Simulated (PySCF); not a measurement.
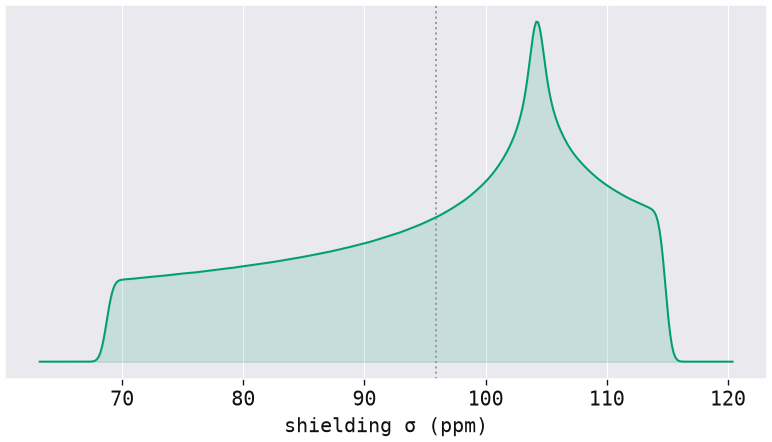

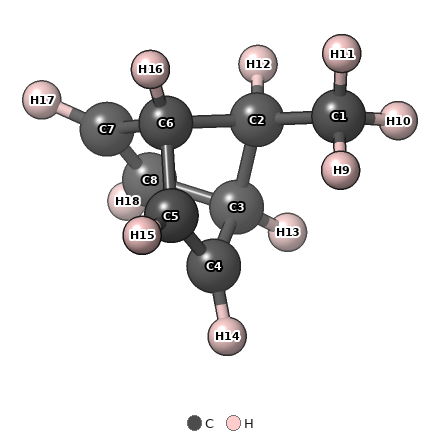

Static powder pattern (¹³C) from GIAO shielding tensors of C₈H₁₀, SMILES C[C@H]1[C@H]2C=C[C@@H]1C=C2, PBE0/pcSseg-1 (IEF-PCM chloroform) with PySCF, at a PBE0-D3(BJ)/def2-SVP geometry (no frequency check); absolute shielding, one fixed geometry of the isolated molecule without any motion, no dipolar terms. The dotted line is the isotropic value; skew is 3(σiso − σ22)/span.

Q: The pattern belongs to C2. Give the principal values, span and skew.

A: C2: σ11, σ22, σ33 = 69, 104, 115 ppm, isotropic 96, span 46 ppm, skew −0.54.

Cost: the PBE0/pcSseg-1 NMR shielding run behind this (18 atoms in its input) took 27 s on one thread of Arm Neoverse V1, with a peak memory of 1 GiB. The host was shared, so the time is rough.
